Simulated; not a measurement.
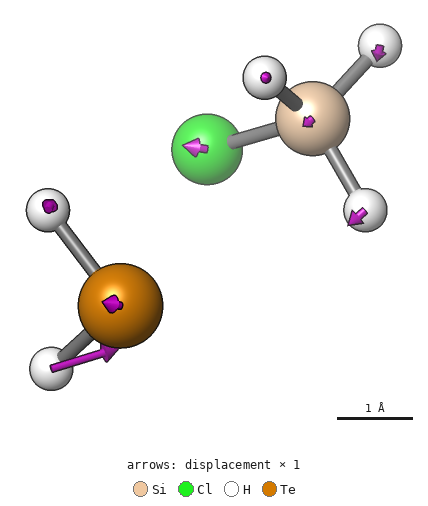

This is a relaxation of SiH$_{5}$TeCl (coarse preliminary run). The starting structure is drawn; purple arrows show the displacements, at their true length. The two geometries are superimposed by the best rigid fit.

Style: ball-and-stick. Shown from a free direction.

All numbers below come from RKS PBE-D4/def2-SVP. Set-up: force threshold 0.03 eV/Å; at most 250 steps.

> Atoms of which element are displaced furthest, and by how much?

Hydrogen: up to 1.01 Å, against 0.37 Å for chlorine.

> What did the optimiser do to the structure, and how much energy did it gain?

The energy falls by 0.177 eV in 14 accepted moves (18 points after the start). Largest force component: 1.2 eV/Å at the start, 0.03 eV/Å at the end. The line search rejected the trial steps at points 6, 9, 13, 16 of the run, counted from 0. The atom that moves furthest after the best rigid fit is an H atom (1.01 Å). By element the largest moves are H 1.01 Å, Cl 0.37 Å, Te 0.34 Å, Si 0.19 Å. Near-neighbour distances that change, for instance: Cl–Si 2.009 → 2.088 Å, H–Si 1.456 → 1.499 Å, H–Te 1.640 → 1.679 Å.

Limits of the set-up: the start holds two separate molecules, 3.4 Å apart at their closest, whose relative position is a soft coordinate.

Run time: the run behind this (8 atoms in its input) took 14 s of wall time on 4 threads of Arm Neoverse V2. Command: `dft run in.yaml --threads 4 --pin off --events-out ev --progress --plain --max-ram 9574MiB`. The host was shared, and the program was a development build.
